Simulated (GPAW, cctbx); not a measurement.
# Convergence of structure factors with the k-point mesh: Ti₃Sn

Ti₃Sn, cubic, space group Pm3̄m (No. 221), a = 4.165 Å. Three structure factors of the conventional cell, by PBE in GPAW, with meshes from 2 × 2 × 2 to 6 × 6 × 6 at a cutoff of 450 eV. The cell and the atoms were relaxed with PBE first.

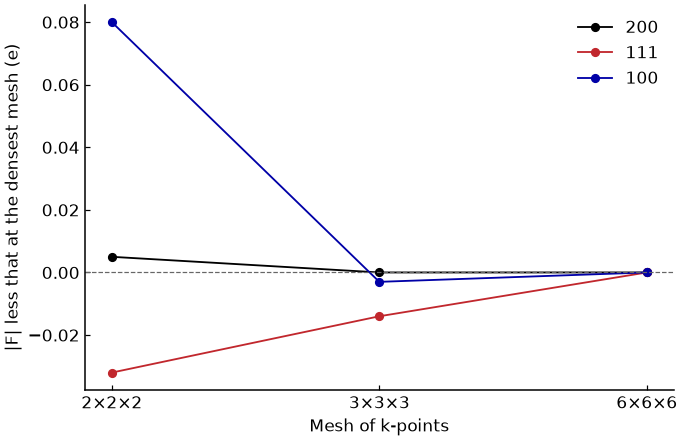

At 2 × 2 × 2 the worst of the three is off by 0.080 e from the last run. From 3 × 3 × 3 on, all three stay within 0.02 e of it. Bonding changes these structure factors by 0.43, 0.32 and 0.18 e.

Unless a measurement is named, the values are calculated.

Measured cost of the runs behind these results (Ti3Sn), on shared hosts:

| program | run | level | atoms | k-mesh | cutoff | hardware | runs | wall time |
| --- | --- | --- | --- | --- | --- | --- | --- | --- |
| GPAW | SCF and density | PBE | 4 | 6×6×6 | 450 eV | 4 MPI ranks of Arm Neoverse N1 | 1 | 18 s |
| cctbx | structure factors | – | – | – | – | 1 thread of Arm Neoverse N1 | 2 | 0.47 to 0.52 s each |
| GPAW | SCF and density | PBE | 4 | 2×2×2 | 450 eV | 4 MPI ranks of Arm Neoverse N1 | 1 | 11 s |
| GPAW | SCF and density | PBE | 4 | 3×3×3 | 450 eV | 4 MPI ranks of Arm Neoverse N1 | 1 | 11 s |

Each time is that of one step. Some steps read the files of earlier runs, which need not all be listed here.
